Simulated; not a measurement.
The neutral protactinium atom in the configuration [Rn] 5f2 6d1 7s2. It is put inside a hard spherical wall of varying radius. Method: scalar-relativistic Kohn-Sham, PBE, spin-unpolarised, spherical densities, finite nucleus; computed with the in-house radial solver. Wanted, and plotted below: the pressure on the wall (left axis) and the energy above the free species (right axis).

The pressure grows from 0.00022 GPa at 15 bohr through 720 GPa at 3.5 bohr to 350000 GPa at 1.5 bohr, and the energy above the free species from 0.000579 eV through 71.7 eV to 3327 eV. The pressure is −dE/dV with V = 4πR³/3.

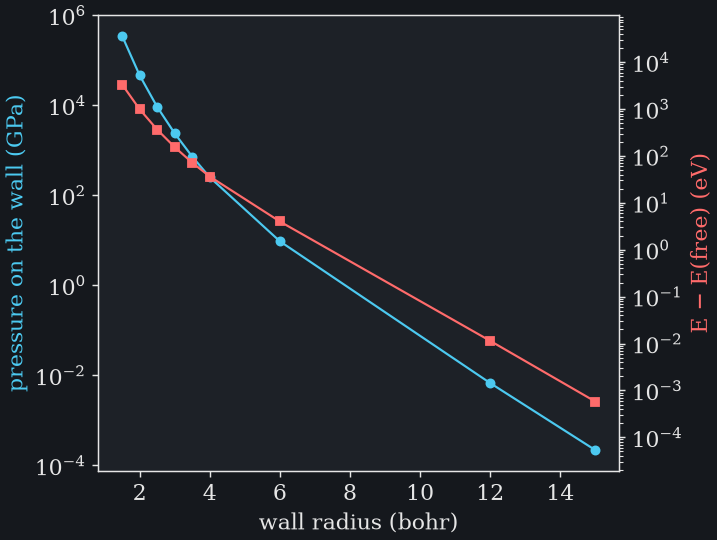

Timing: 11 timed runs behind this needed 0.16 to 0.19 s of wall time each (median 0.17 s), on one thread (processor not recorded).
